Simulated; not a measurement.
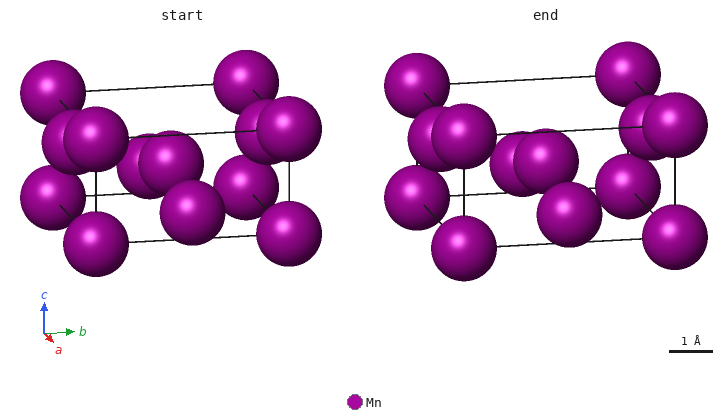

The structure of crystalline Mn (built on the beta-tin_141 type) (coarse preliminary run) before (left) and after (right) a relaxation, at one scale.

A spheres-only model of the conventional cell (2 times the calculation's cell), seen slightly off an axis. Lengths and directions refer to the drawn axes.

Case: beta-tin type (I4_1/amd, No. 141).

Level of theory: DFT r2SCAN, scalar-relativistic, plane waves, PAW.

Input
```yaml
crystal:
  lattice:
    - [-2.3053902933, 2.3053902933, 1.2576329613]
    - [2.3053902933, -2.3053902933, 1.2576329613]
    - [2.3053902933, 2.3053902933, -1.2576329613]
  atoms:
    - { symbol: Mn, position: [0.0, 0.0, 0.0], spin: 3.87 }
    - { symbol: Mn, position: [0.75, 0.25, 0.5], spin: 3.87 }
basis:
  ecutwfc: 500
kpoints:
  mp_grid: { grid: [8, 8, 8] }
hamiltonian:
  xc: r2scan
scf:
  occupations: { method: gaussian, width: 0.1 }
  lower_state_search: "off"
output:
  forces: true
  stress: true
  eigenvalues: true
  populations: true
magnetization:
  spin_polarized: true
relax:
  adjacent_minimum: "off"
  f_tol: 0.04
  max_steps: 70
  cell: { stress_tol: 0.4 }
```

> What changed between the two?

No atom moves by more than 0.005 Å relative to the cell. The volume changes by +27.6 %, with a = b 4.611 → 5.037 Å (+9.3 %), c 2.515 → 2.689 Å (+6.9 %). Near-neighbour distances that change, for instance: Mn1–Mn2 2.390 → 2.607 Å, Mn1–Mn1 2.515 → 2.689 Å. The space group stays I4_1/amd (No. 141). Over 4 accepted moves (5 points after the start) the energy falls by 0.550 eV per cell of the calculation. All forces vanish by symmetry, so only the cell relaxes. The pressure goes from 20.78 to 0.03 GPa. The SCF was repeated once at an unchanged geometry on a basis and grid sized afresh for the cell, which shifted the energy by 6.8 meV per cell of the calculation at most.

Time and hardware: the r2SCAN cell relaxation behind this (2 atoms in its input) took 97 s (wall time) on one thread (processor not recorded). The program was a development build.
